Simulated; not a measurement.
**Band-structure calculation, with input and output: GeIrRu3**

GeIrRu3 (P6/mmm, 5 atoms in the cell), computed with DFT PBE, scalar-relativistic, plane waves, PAW, spin-polarised.

The structure was made by a generator, so it may or may not be a known phase. Figures and captions count atoms from 1; the log counts them from 0 in places.

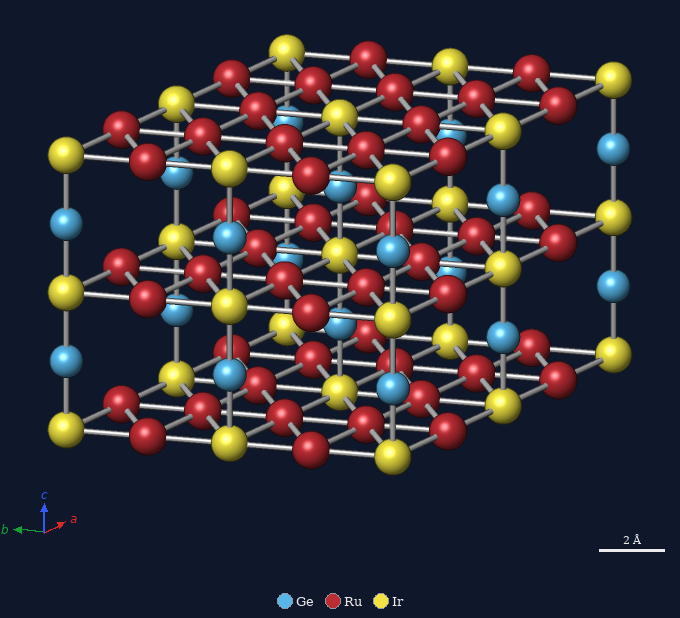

*The input geometry (ball-and-stick view of the cell of the calculation, repeated 2 × 2 × 2, seen at an oblique angle). An atom can appear more than once, as a periodic image.*

Near neighbours in the periodic cell (some may lie outside the picture): Ge has 2 Ir at 2.34 Å; Ru has 2 Ir at 2.60 Å and 4 Ru at 2.60 Å; Ir has 2 Ge at 2.34 Å and 6 Ru at 2.60 Å.

Input:
```yaml
crystal:
  lattice:
    - [5.1908656415, 0.0, 0.0]
    - [-2.5954328208, 4.4954215132, 0.0]
    - [0.0, 0.0, 4.6892498367]
  atoms:
    - { symbol: Ge, position: [0.0, 0.0, 0.5] }
    - { symbol: Ru, position: [0.5, 0.0, 0.0], spin: 0.86 }
    - { symbol: Ru, position: [0.0, 0.5, 0.0], spin: 0.86 }
    - { symbol: Ru, position: [0.5, 0.5, 0.0], spin: 0.86 }
    - { symbol: Ir, position: [0.0, 0.0, 0.0], spin: 0.27 }
basis:
  ecutwfc: 420
kpoints:
  mp_grid: { grid: [12, 12, 8] }
  band_path:
    path:
      - [[0.0, 0.0, 0.0], [0.5, 0.0, 0.0], [0.33333333, 0.33333333, 0.0], [0.0, 0.0, 0.0], [0.0, 0.0, 0.5], [0.5, 0.0, 0.5], [0.33333333, 0.33333333, 0.5], [0.0, 0.0, 0.5]]
      - [[0.5, 0.0, 0.5], [0.5, 0.0, 0.0]]
      - [[0.33333333, 0.33333333, 0.5], [0.33333333, 0.33333333, 0.0]]
    npoints: 14
hamiltonian:
  xc: pbe
scf:
  occupations: { method: gaussian, width: 0.1 }
  n_extra_bands: 12
output:
  forces: true
  stress: true
  eigenvalues: true
  populations: true
  dos: { projected: true, de: 0.02, nscf_kmesh: { grid: [15, 15, 10] } }
  bader: true
  write_density: true
  write_potential: true
  elf: true
  volumetric_format: npy
magnetization:
  spin_polarized: true
checkpoint:
  read: start.run
  write: ck
  compress: false
  write_wavefunctions: false
  write_every: 100000
```

Run on 1 thread of AMD EPYC (Zen 5), 32 GiB of memory available, shared host.

Command:
```bash
dft run input.yaml --threads 1 --pin off --max-ram 2560MiB --backend cpu --events-out ev --progress --plain --runs-dir out
```

Output:
```
Warning: checkpoint.read: spin seed differs: saved d71d9fb1ba6d…, current ef903060db38…; the loaded state replaces the seed-built initial guess (but the starting_ns of a DFT+U solve that opens without the state's occupation matrices), so the run may converge into the producing seed's basin, or, where the symmetry group that follows from this deck's starting moments and starting_ns does not hold the saved magnetisation, lose that magnetisation at its first build. Where atoms have moved since the state was saved, this difference can also decide whether moments are moved with them. A self-consistent run of this deck without the state starts from its starting moments and, under a DFT+U term, its starting_ns
scf.n_extra_bands = 12 over 40 filled bands (N_el = 79.0): the run solves 52 bands
Engine: dft, x86_64-unknown-linux-gnu
Pseudopotentials: kind: paw
Pseudopotential: Ge, paw, valence charge 14, recommended cutoff 420 eV (normal), Ge.paw
Pseudopotential: Ru, paw, valence charge 16, recommended cutoff 420 eV (normal), Ru.paw
Pseudopotential: Ir, paw, valence charge 17, recommended cutoff 420 eV (normal), Ir.paw
Functional definition: PBE
  parameter kappa = 0.804
  parameter beta = 0.06672455060314922
  exchange = pbe_x(kappa = kappa, mu = beta*pi^2/3)
  correlation = pbe_c(beta = beta)
Crystal: 5 atoms, lattice volume = 109.424 Å³
Basis set: ecut = 420 eV, 2121 PW (Γ), exchange–correlation on 72×72×64 points (8 copies of the dense FFT grid, shifted against one another)
Bands: 52, of which v1, the nominal top of the filled ones, is band 40 counted from 1 (39 counted from 0)
Symmetry: 24 space group operations
Space group: P6/mmm (ITA 191), of the structure as read, at distance tolerance 4.8e-5 Å
Magnetic group: BNS 191.233 (UNI 1463), of the structure as read, at distance tolerance 4.8e-5 Å
k-points: 95 of 1152
Non-local potential: Ge, projectors of the file, l = 0: 2, l = 1: 2, l = 2: 3, l = 3: 1
Non-local potential: Ru, projectors of the file, l = 0: 3, l = 1: 2, l = 2: 2, l = 3: 1
Non-local potential: Ir, projectors of the file, l = 0: 3, l = 1: 2, l = 2: 2, l = 3: 1
PAW form: soft (Blöchl's): semilocal exchange-correlation on the pseudo side does not see the compensation charge
PAW one-centre angular grid: Ge, 590 points (default); XC on 64 Gauss nodes
PAW one-centre angular grid: Ru, 590 points (default); XC on 64 Gauss nodes
PAW one-centre angular grid: Ir, 590 points (default); XC on 64 Gauss nodes
Initial density: read from a saved state, or passed on in memory by an earlier SCF of this step, an earlier step, the calling program or the single point that the run made first
Stability of the state it starts from, as read at its close in the collinear treatment: not read negative (Ritz values of 1 − χ₀K, real part plus size of imaginary part, from 0.61 to 1.0, by its mixing steps under the symmetry group of the SCF that read it); its run was given moments
Starting moments: Σ|m| = 2.85 μB on 4 of 5 sites; this step starts from the density that it was given
Initial wavefunctions: pseudopotential atomic-orbital guess
Functional: x = pbe(κ = 0.804, μ = 0.2195149727645171), c = pbe(β = 0.06672455060314922)
iter 1 solved again at ethr=8.57e-8 eV; its pass at ethr=3.10e-3 eV (dr2=6.77e-5 eV) is discarded
SCF iter   1: F=—  HF=-33860.202238 eV  |F-HF|=—  |Δ(HF+E_count)|=         —  Δρ=2.58e-7 (↑2.58e-7 ↓2.48e-7)  dr2=4.29e-10  dr2_m=4.56e-12  M=3.060 μB ∫|m|=3.114 μB  β_m=0.30  ethr=8.57e-8  ⟨swp⟩=3.9  Hψ=63896  notcnv=0
eigensolver tolerance schedule: the retry pair's looser diagonalisation over-reported the residual by 157823.76 of it (diagonalisation noise at an unbounded share of the residual, at the tolerance the schedule requests for it); recorded, not acted on — ethr = c·dr2/N_el stays at c = 1.0e-1
preconditioner: auto → Kerker (q_TF=auto, 2.584 Å⁻¹)  [metal: Δε(μ)=0.006 eV  Ē_g=11.202 eV  σ=0.100 eV  W_gap=0.03  n_scr=26 (ndim 8)  ℏωp=24.3 eV  f_vac=0.116  D(μ)=7.54/eV (n_scr^D=70)]
spin=Collinear: Kerker preconditioning applied to the charge; magnetization (m = ρ↑ − ρ↓) channel mixes plain (no charge-response kernel on spin).
SCF iter   2: F=-33860.202238 eV  HF=-33860.202238 eV  |F-HF|=3.64e-11  |Δ(HF+E_count)|=   6.07e-8  Δρ=9.74e-8 (↑9.02e-8 ↓9.74e-8)  dr2=4.09e-11  dr2_m=4.35e-13  M=3.060 μB ∫|m|=3.114 μB  ethr=1.00e-12  ⟨swp⟩=12.4  Hψ=62303  notcnv=0
SCF 1 converged in 2 iterations: F = -33860.202238 eV  dr2 = 4.09e-11
  greatest PAW one-centre occupation: 1.000 electrons in one spin orbital (limit 2), on the Ir atom at site 4 (counted from 0), in its partial waves of l = 0
NSCF: frozen V_eff on 129 k-points
NSCF: frozen V_eff on 162 k-points
SCF converged after 2 iterations
Magnetization: 3.0596 μB (41.0298 up, 37.9702 down)
Absolute magnetization: 3.1128 μB (∫|ρ↑−ρ↓|, with the PAW one-centre terms)
Spin contamination: 0.0444 ħ² per cell (⟨S²⟩ above its minimum at these occupations)
Per-site moments (μB) at R_I (Å): [(0.005690803354726281, 0.9671577788193751), (0.7833683624437962, 1.0706160385628514), (0.7833683624437954, 1.0706160385628514), (0.7833683624437955, 1.0706160385628514), (0.24180231026462393, 0.9671577788193751)]
Free energy (F): -33860.202238 eV
Harris-Foulkes:  -33860.202238 eV  (|F-HF|=3.64e-11)
Internal energy: -33860.164553 eV  (E = F + TS)
E sigma→0 (E₀):  -33860.183395 eV
Entropy (-TS):   -0.037685 eV (-7.537 meV/atom)
Fermi energy:    12.216429 eV
--- Per-component energies (eV) ---
  E_band       = -1066.316821
  E_kinetic    = 2269.445035
  E_local      = -11405.118703  (includes V_loc(G=0)·N_el)
  E_nonlocal   = 1526.290248
  E_hartree    = 4412.451136
  E_xc         = -907.592801
  E_vxc        = -1071.734368  (∫ρ·V_xc dr)
  E_paw        = -21626.245759  (= ΣΔE_a)
  E_vpaw       = -1210.100831  (= ΣTr[D̂ρ^β])
  E_aug_tail   = -0.000182  (compensation charges beyond the density's cutoff)
  E_ewald      = -8129.393528
  E_smearing   = -0.037685  (= −TS)
  E_closure    = 0.000000  (closes the sum)
  Σ components = -33860.202238   (vs F -33860.202238, Δ=0.00e0)
--- Forces (eV/Å), atoms counted from 1 ---
  atom   1  Ge     0.00000000    -0.00000000     0.00000000
  atom   2  Ru     0.00000000     0.00000000     0.00000000
  atom   3  Ru     0.00000000    -0.00000000     0.00000000
  atom   4  Ru     0.00000000    -0.00000000     0.00000000
  atom   5  Ir     0.00000000     0.00000000     0.00000000
  max |Σ_I F_I| component: 3.42e-30 eV/Å
--- Stress (GPa, compression-positive) ---
       -0.040641      -0.000000       0.000000
        0.000000      -0.040641       0.000000
        0.000000       0.000000      -0.005570
  P = ⅓ Tr σ = -0.0290 GPa (-0.290 kbar)
--- Band table (eV; the first three rows and the last of 190) ---
  k-point 0 ↑: bands = ["-80.0793", "-60.5884", "-60.4582", "-60.4582", "-37.1589", "-36.9761", "-36.9761", "-31.0820", "-30.7950", "-30.7950", "-30.5408", "-30.4229", "-30.4229", "-30.3512", "-30.1107", "-30.1107", "-12.4970", "-12.4970", "-12.4486", "-12.3974", "-12.3974", "2.6006", "5.9764", "6.5203", "6.5203", "6.8588", "7.8175", "7.8175", "8.7616", "10.0033", "10.0033", "10.1249", "11.1373", "11.4804", "11.4804", "11.7826", "11.7826", "11.8514", "11.8514", "11.9788", "12.8902", "12.8902", "14.0673", "14.7397", "14.7397", "14.7397", "15.3709", "17.7971", "18.2924", "18.2924", "18.7343", "19.7334"]
  k-point 1 ↑: bands = ["-80.0793", "-60.5884", "-60.4582", "-60.4582", "-37.1597", "-36.9761", "-36.9761", "-31.0820", "-30.7950", "-30.7950", "-30.5409", "-30.4229", "-30.4229", "-30.3512", "-30.1107", "-30.1107", "-12.4970", "-12.4970", "-12.4415", "-12.3967", "-12.3967", "2.7419", "5.9594", "6.5222", "6.5222", "6.8621", "7.7182", "7.7182", "8.7419", "10.0000", "10.0036", "10.0036", "10.3676", "11.5311", "11.5311", "11.7425", "11.7425", "11.9760", "12.1561", "12.1561", "12.8901", "12.8901", "14.7397", "14.7397", "14.7398", "14.9459", "15.4627", "17.2572", "18.0136", "18.0136", "19.3106", "19.3106"]
  k-point 2 ↑: bands = ["-80.0793", "-60.5884", "-60.4582", "-60.4582", "-37.1616", "-36.9761", "-36.9761", "-31.0820", "-30.7950", "-30.7950", "-30.5411", "-30.4230", "-30.4230", "-30.3512", "-30.1107", "-30.1107", "-12.4969", "-12.4969", "-12.4244", "-12.3949", "-12.3949", "3.1574", "5.8845", "6.5268", "6.5268", "6.8699", "7.5076", "7.5076", "8.5732", "8.6953", "10.0041", "10.0041", "10.5067", "11.6610", "11.6610", "11.7185", "11.7185", "11.9693", "12.8233", "12.8233", "12.9493", "12.9493", "14.7398", "14.7398", "14.7398", "15.1171", "15.6948", "17.2617", "17.2617", "17.8993", "18.5657", "18.5657"]
  k-point 94 ↓: bands = ["-79.9302", "-59.9298", "-59.9298", "-59.8622", "-36.9111", "-36.8089", "-36.8089", "-30.3254", "-30.3254", "-30.0808", "-29.8453", "-29.8415", "-29.8415", "-29.6199", "-29.6199", "-29.5578", "-12.4972", "-12.4972", "-12.3936", "-12.3885", "-12.3885", "4.3621", "6.6819", "8.2193", "8.2193", "8.2399", "8.5771", "8.5771", "9.2424", "9.3372", "9.3372", "10.0252", "10.0252", "10.1773", "10.1773", "11.1586", "12.1399", "12.1399", "12.5386", "12.5386", "12.6873", "12.7084", "13.6338", "13.6979", "13.6979", "13.9711", "13.9711", "18.9239", "18.9239", "19.8096", "21.4777", "21.8764"]
--- Löwdin populations: 5 sites ---
  site symbol       q [e]    m [muB]
     0     Ge     14.1363    -0.0248
     1     Ru     15.9337     0.9273
     2     Ru     15.9337     0.9273
     3     Ru     15.9337     0.9273
     4     Ir     16.6992     0.2954
  spilling = 0.004598 (of n_electrons = 79.000000)
--- Bader charges: 5 sites ---
  site symbol  charge [e]  shift [e]    m [muB]
     0     Ge      0.5331     0.0008    -0.0082
     1     Ru      0.0745     0.0003     0.9216
     2     Ru      0.0745     0.0003     0.9216
     3     Ru      0.0745     0.0003     0.9216
     4     Ir     -0.7566     0.0002     0.3030
  estimated error of the sums over rays = 3.3e-4 e
```

File bader_charges.tsv:
```
# site	symbol	x_ang	y_ang	z_ang	partial_charge_e	electrons	volume_ang3	relative_density_drop	shared_charge_e	partial_wave_shift_e	spin_moment_mub
# quadrature_error_electrons = 3.3e-4
0	Ge	0.0000	0.0000	2.3446	0.53315	31.46685	22.62	-	0.53315	0.00085	-0.00819
1	Ru	2.5954	0.0000	0.0000	0.07448	43.92552	22.55	-	0.07448	0.00035	0.92159
2	Ru	-1.2977	2.2477	0.0000	0.07448	43.92552	22.55	-	0.07448	0.00035	0.92159
3	Ru	1.2977	2.2477	0.0000	0.07448	43.92552	22.55	-	0.07448	0.00035	0.92160
4	Ir	0.0000	0.0000	0.0000	-0.75659	77.75659	19.16	-	-0.75659	0.00020	0.30298
```

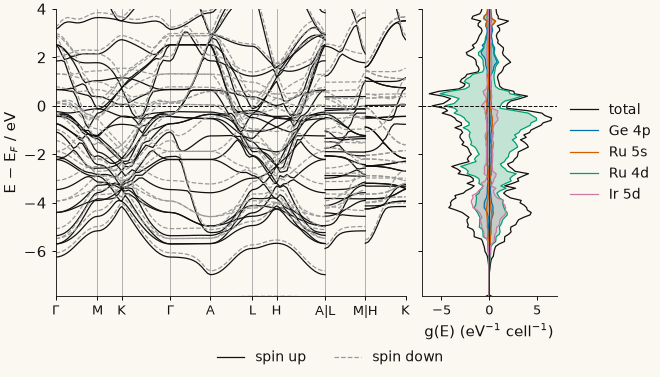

*Band structure along Γ–M–K–Γ–A–L–H–A|L–M|H–K and density of states (projected on Löwdin-orthogonalised atomic shells), with energies from the Fermi level.*

Bands cross the Fermi level: a metal at this level of theory.

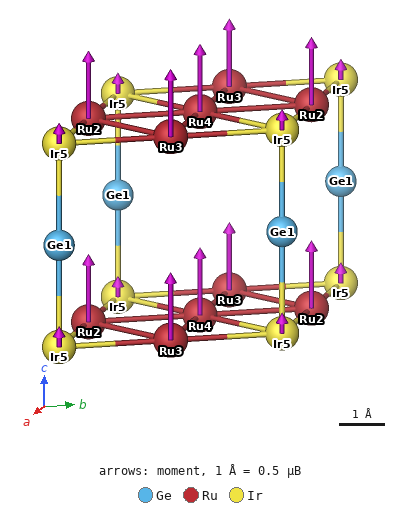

*Magnetic moments of the sites as pink arrows (ball-and-stick view of the cell of the calculation, seen slightly off an axis; atoms are numbered from 1 in the order of the input); small moments hardly show. The run is collinear, so the axis drawn is arbitrary.*

Site moments: all 3 Ru atoms (0.78 μB); Ir5 (0.24 μB). They are counted near the atoms and needn't add up to the moment of the cell.

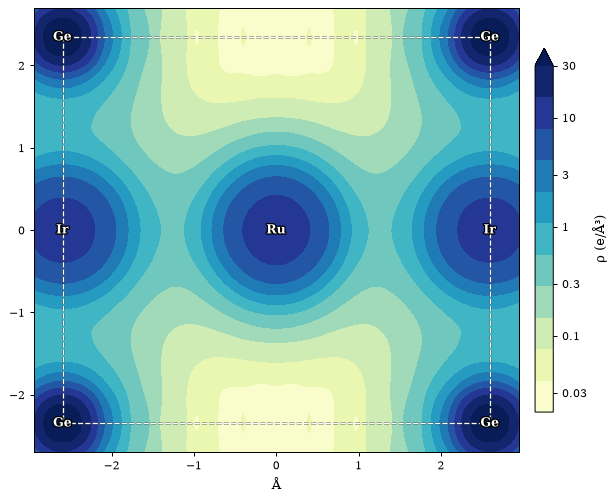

*Valence pseudo-density on the (010) plane of the conventional cell.*

Ge–Ir (2.34 Å): ρ is about 0.66 e/Å³ halfway. Ir–Ru (2.60 Å): ρ at the midpoint is about 0.51 e/Å³. Away from the nuclei the density in this plane falls to 0.01 e/Å³ at its lowest. Core electrons are frozen (PAW), so the fields are smoothed inside the atomic spheres.

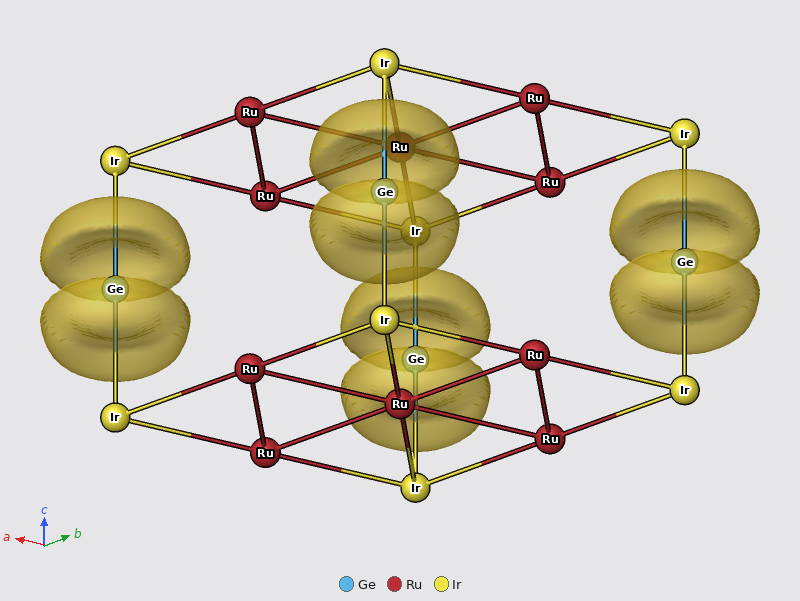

*Isosurface of the electron localisation function at 0.4 (yellow), seen at an oblique angle. Core shells and regions of very low density are left out. Sticks mark near contacts. The outline is the cell set on symmetry axes.*

Along the contacts the grid gives the following. Ge–Ir (2.34 Å): the ELF is about 0.40 at the midpoint; no localised pair between them. Ru–Ru (2.60 Å): the ELF is about 0.30 at the midpoint (no localised pair between them).

Key numbers:

```tsv
quantity	value
outcome	converged
space group (tolerance 0.01 Å)	P6/mmm (191)
electrons treated	79
free energy	−33860.2022 eV
Fermi energy	12.216 eV
gap on the k-point mesh	none (metallic)
net moment of the cell	3.06 μB
integrated absolute moment	3.11 μB
pressure	−0.03 GPa
largest force (length of the vector)	under 0.001 eV/Å
wall time	68 s
peak memory	1.1 GiB
```

Remarks:

The program warns: the state was not tested for a lower one. Spin–orbit coupling is left out, which matters for Ir.
